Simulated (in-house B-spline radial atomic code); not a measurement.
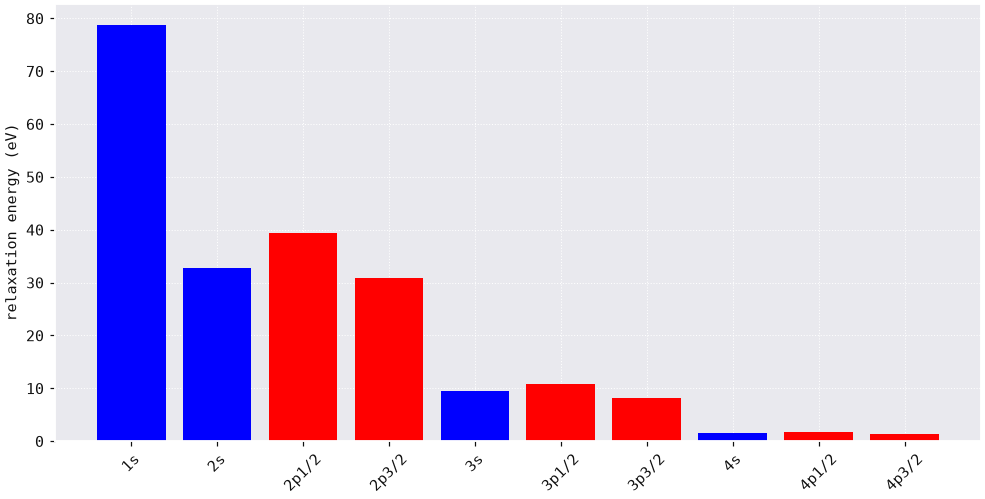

System: Lr⁶⁰⁺ (Z = 103, 43 electrons), configuration [Kr] 4d7 (open shells shared over both j by 2j + 1). Level of theory: Dirac-Hartree-Fock, average of configuration, Fermi nucleus, basis-set limit. Computed with an in-house B-spline radial code. One electron is taken from each of the shells shown in turn, and the ion is relaxed; bars are coloured by l. The plot shows the relaxation energy, Koopmans' value −ε less the difference of self-consistent energies.

Question: Which hole relaxes most, and what are the binding energies?

Answer: Among the shells shown the largest bar is that of 1s. 1s: −ε = 157.6 keV, relaxed 157.5 keV, relaxation 78.8 eV; 2s: −ε = 33.72 keV, relaxed 33.69 keV, relaxation 32.8 eV; 2p1/2: −ε = 32.74 keV, relaxed 32.70 keV, relaxation 39.4 eV; 2p3/2: −ε = 25.90 keV, relaxed 25.87 keV, relaxation 30.9 eV; 3s: −ε = 11.32 keV, relaxed 11.31 keV, relaxation 9.41 eV; 3p1/2: −ε = 10.88 keV, relaxed 10.86 keV, relaxation 10.8 eV; 3p3/2: −ε = 9202 eV, relaxed 9194 eV, relaxation 8.11 eV; 4s: −ε = 5163 eV, relaxed 5161 eV, relaxation 1.61 eV.

Cost: 11 timed runs behind this needed 0.51 to 0.7 s of wall time each (median 0.51 s), on one thread (processor not recorded).
